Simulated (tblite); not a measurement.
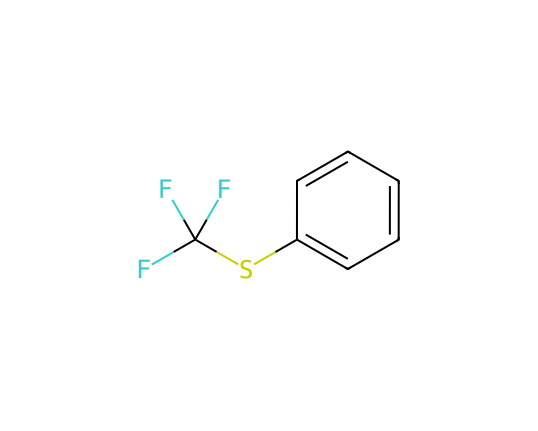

Simulated data, not a measurement (program: tblite).

**Give its SMILES.**

FC(F)(F)Sc1ccccc1

**What is the molecular formula?**

C7H5F3S.

Cost: the GFN2-xTB harmonic vibrations run behind this (16 atoms in its input) took 0.49 s of wall time on 2 threads of Intel Xeon 6975P-C, with a peak memory of 0.18 GiB. The host was shared with other jobs.
